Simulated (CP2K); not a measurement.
# Two attempts at ZrO (SMILES [O][Zr])

Wanted: the energy of ZrO, GFN1-xTB.

Program for the calculation: CP2K 2026.2.

2 further runs of the same task are left out: 2 set aside as unsound or not needed.

## 1. The molecule

The species is ZrO (2 atoms), meant as a singlet with charge 0. As SMILES, `[O][Zr]`. The bond length is the measured one.

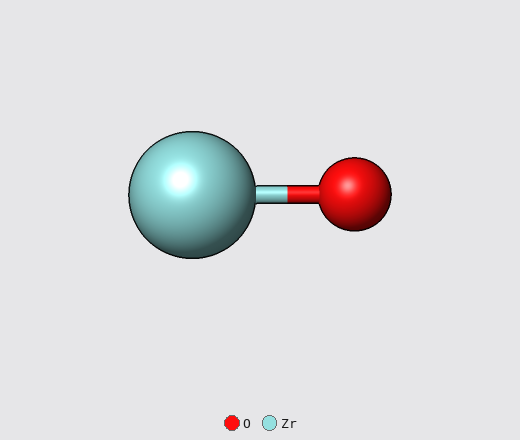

The structure, seen from a chosen angle (oxygen red, zirconium light teal).

## 2. The input as first written

File molecule.xyz:

```xyz
2

O      0.000000     0.000000     0.000000
Zr     0.000000     0.000000     1.711600
```

File calc.inp:

```
&GLOBAL
 PROJECT calc
 RUN_TYPE ENERGY
 PRINT_LEVEL MEDIUM
&END GLOBAL
&FORCE_EVAL
 METHOD QS
 &DFT
  &QS
   METHOD PM7
   EPS_DEFAULT 1.0E-10
   &XTB
    GFN_TYPE 1
    CHECK_ATOMIC_CHARGES F
   &END XTB
  &END QS
  ! cluster boundary conditions
  &POISSON
   PERIODIC NONE
   POISSON_SOLVER ANALYTIC
  &END POISSON
  ! SCF settings
  &SCF
   SCF_GUESS ATOMIC
   EPS_SCF 1.0E-06
   MAX_SCF 30
   &OT
    MINIMIZER DIIS
    PRECONDITIONER FULL_SINGLE_INVERSE
   &END OT
   &OUTER_SCF
    EPS_SCF 1.0E-06
    MAX_SCF 10
   &END OUTER_SCF
  &END SCF
  ! extra output
  &PRINT
   &MOMENTS
    PERIODIC F
    REFERENCE COM
    MAX_MOMENT 1
   &END MOMENTS
   &MO_CUBES
    NLUMO 5
    NHOMO -1
    WRITE_CUBE F
   &END MO_CUBES
   &HIRSHFELD OFF
   &END HIRSHFELD
  &END PRINT
 &END DFT
 &SUBSYS
  &CELL
   ABC 8 8 9.7
   PERIODIC NONE
  &END CELL
  &TOPOLOGY
   COORD_FILE_NAME molecule.xyz
   COORD_FILE_FORMAT XYZ
   &CENTER_COORDINATES
   &END CENTER_COORDINATES
  &END TOPOLOGY
 &END SUBSYS
&END FORCE_EVAL
```

The run is started by

```bash
OMP_NUM_THREADS=1 cp2k.psmp -i calc.inp > calc.out 2>&1
```

The program printed:

```text
*******************************************************************************
 *   ___                                                                       *
 *  /   \                                                                      *
 * [ABORT]                                                                     *
 *  \___/                    invalid value for enumeration:PM7                 *
 *    |                                                                        *
 *  O/|                                                                        *
 * /| |                                                                        *
 * / \                                     input/input_enumeration_types.F:215 *
 *******************************************************************************

 ===== Routine Calling Stack =====

            6 val_create_parsing
            5 section_vals_parse
            4 section_vals_parse
            3 section_vals_parse
            2 section_vals_parse
            1 read_input

Program received signal SIGABRT: Process abort signal.

Backtrace for this error:
#0  0x590f731cf957 in ???
#1  0x590f93a84cac in __pthread_kill_implementation
#2  0x590f93a2bfb7 in raise
#3  0x590f93a15d37 in abort
#4  0x590f738a2d83 in ???
#5  0x590f738a4297 in ???
#6  0x590f738a4497 in ???
#7  0x590f73a0226f in ???
#8  0x590f73a1183b in ???
#9  0x590f73a1367b in ???
#10  0x590f73a138f7 in ???
#11  0x590f73a138f7 in ???
#12  0x590f73a138f7 in ???
#13  0x590f732e9807 in ???
#14  0x590f73b54e8b in ???
#15  0x590f73b59d0b in ???
#16  0x590f73270db3 in ???
#17  0x590f7326ef13 in ???
#18  0x590f93a16573 in __libc_start_call_main
#19  0x590f93a16657 in __libc_start_main_impl
#20  0x590f7326f06f in ???
#21  0xffffffffffffffff in ???
```

Wall time 0.22 s (1 thread of Arm Neoverse V1, shared host).

## 3. Reading the log

The program refused the input.

The log says `\___/                    invalid value for enumeration:PM7`. The fault: the keyword for the method is given a word that it doesn't take.

## 4. Try two

molecule.xyz is that of step 2.

File gas.inp:

```
&FORCE_EVAL
  METHOD QUICKSTEP
  &DFT
    CHARGE 0
    MULTIPLICITY 1
    # Quickstep
    &QS
      METHOD XTB
      EPS_DEFAULT 1.0E-10
      &XTB
        GFN_TYPE 1
        CHECK_ATOMIC_CHARGES F
      &END
    &END
    # cluster boundary conditions
    &POISSON
      PERIODIC NONE
      POISSON_SOLVER ANALYTIC
    &END
    # SCF settings
    &SCF
      SCF_GUESS ATOMIC
      EPS_SCF 1.0E-06
      MAX_SCF 30
      &OT ON
        MINIMIZER DIIS
        PRECONDITIONER FULL_SINGLE_INVERSE
      &END
      &OUTER_SCF
        EPS_SCF 1.0E-06
        MAX_SCF 10
      &END
    &END
    # extra output
    &PRINT
      &MOMENTS
        PERIODIC F
        REFERENCE COM
        MAX_MOMENT 1
      &END
      &MO_CUBES
        NLUMO 5
        NHOMO -1
        WRITE_CUBE F
      &END
      &HIRSHFELD OFF
      &END
    &END
  &END
  # structure
  &SUBSYS
    # box in angstrom
    &CELL
      ABC [angstrom] 8 8 9.7
      PERIODIC NONE
    &END
    &TOPOLOGY
      COORD_FILE_NAME molecule.xyz
      COORD_FILE_FORMAT XYZ
      &CENTER_COORDINATES
      &END
    &END
  &END
&END
&GLOBAL
  PROJECT_NAME gas
  RUN_TYPE ENERGY
  PRINT_LEVEL MEDIUM
&END
```

The run is started by

```bash
OMP_NUM_THREADS=1 cp2k.psmp -i gas.inp -o gas.out
```

The program printed:

```text
CP2K| version string:                                       CP2K version 2026.2
[...]
 GLOBAL| Method name                                                        CP2K
[...]
 GLOBAL| Run type                                                         ENERGY
[...]
                             - Atoms:                                          2
[...]
                             - Spherical basis functions:                     13
[...]
 Number of electrons:                                                         10
[...]
     1 OT DIIS     0.80E-01    0.0     0.37632435        -5.5427080365 -5.54E+00
[...]
    12 OT DIIS     0.80E-01    0.0     0.00000035        -5.9030257004 -3.24E-11
  *** SCF run converged in    12 steps ***
[...]
 TB_DIPOLE| Moment [Debye]          0.00000000       0.00000000       5.60958453
 TB_DIPOLE| Derivative [a.u.]       0.00000000       0.00000000       0.00000000
[...]
 ENERGY| Total FORCE_EVAL ( QS ) energy [hartree]             -5.903025700402903
[...]
```

Wall time 0.43 s (1 thread of Arm Neoverse V1, shared host).

## 5. Outcome

Level: GFN1-xTB.

| quantity | value |
| --- | --- |
| total energy | -5.90303 Eh |
| dipole moment (from atomic charges alone) | 5.61 D |
| HOMO energy | -7.26 eV |
| dispersion energy | -0.67 kJ/mol |

**Reading.** The dipole comes from point charges on the atoms alone, without atomic dipoles, so it is partial.
